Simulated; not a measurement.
## 2H-WS2 3 layers, 2H (AA'): gap against displacement field D/eps0, fitted and tested on a withheld row

System: 2H-WS2 3 layers, 2H (AA'), 6 S and 3 W in the cell. Cell as run: a = 3.156, b = 3.156, c = 61.713 Å, angles 90.0, 90.0, 120.0°, 9 atoms. From the study “The 3-layer 2H-WS2 (2H stacking) between two gates”.

Method: plane-wave DFT, PBE-D3(BJ), built-in PAW (set soft_1); response to a displacement field between two gates; PAW set soft_1. The program's warnings: xc potential rough in thin density. Spin-orbit coupling is left out, which matters for the bands of elements this heavy.

The smaller of the gaps on the path and on the k-mesh, counted as 0 under 0.03 eV.

The table, with one value held back:

| displacement field D/eps0 (V/nm) | gap (eV) |
| --- | --- |
| -1.8095 | 1.0671 |
| 0 | ? |
| 0.90476 | 1.1179 |
| 1.8095 | 1.0671 |
| 2.7143 | 0.9899 |
| 3.619 | 0.8931 |

Choose a law, fit it, and give the withheld gap (displacement field D/eps0 = 0 V/nm).

**Law.** A field shifts band edges to first order where they sit on different layers and to second order through mixing, so the gap is fitted as a parabola in the field. In symbols, E_g = c0 + c1 D + c2 D², with gap in eV.

**Fit.** Least squares on 5 rows gives c0 = 1.12827, c1 = 3.3267e-4 and c2 = -0.018277.

| displacement field D/eps0 (V/nm) | computed | fit | computed − fit |
| --- | --- | --- | --- |
| -1.8095 | 1.0671 | 1.06782 | -0.00072 |
| 0.90476 | 1.1179 | 1.11361 | 0.00429 |
| 1.8095 | 1.0671 | 1.06903 | -0.00193 |
| 2.7143 | 0.9899 | 0.99452 | -0.00462 |
| 3.619 | 0.8931 | 0.89010 | 0.00300 |

The linear term is 3.3e-4 eV per V/nm and the quadratic one -0.0183 eV per (V/nm)².

**Prediction.** At displacement field D/eps0 = 0 V/nm the law predicts 1.12827 eV. The computed value is 1.1358 eV, 0.00753 above the prediction (0.7 % of it). The row lies between fitted rows, so this is an interpolation. The miss is 2.3 times the rms residual of the fit, 0.00326.

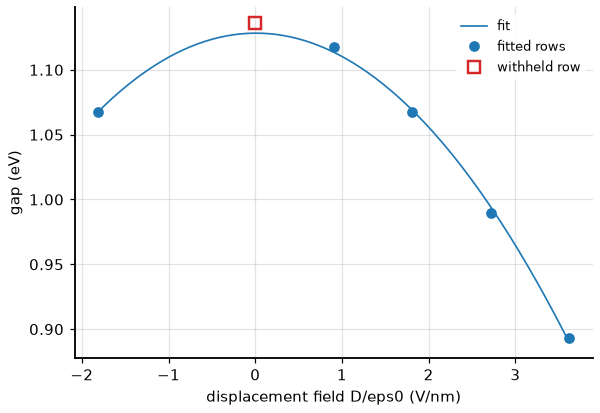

The rows, the fitted law and the withheld row.

Wall times in the study that this comes from, which may hold more runs than are used here (PBE-D3(BJ), WS2, 9 atoms, k-mesh 30×30×1, cutoff 420 eV), all on 4 threads of Intel Xeon 6975P-C (Granite Rapids), shared host:

| run | runs | wall time |
| --- | --- | --- |
| SCF, bands and DOS | 3 | 59 to 71 s each |
| SCF and bands | 3 | 65 to 67 s each |

[Hosts, paths, dates, database ids (printed as entryN), source tags and the programs' standing remarks are cut or masked in the printed files.]

[Maps of the electrostatic potential energy from the program leave out the sawtooth potential of an applied field or a dipole correction, so their vacuum need not be flat; planar profiles and work functions include it.]
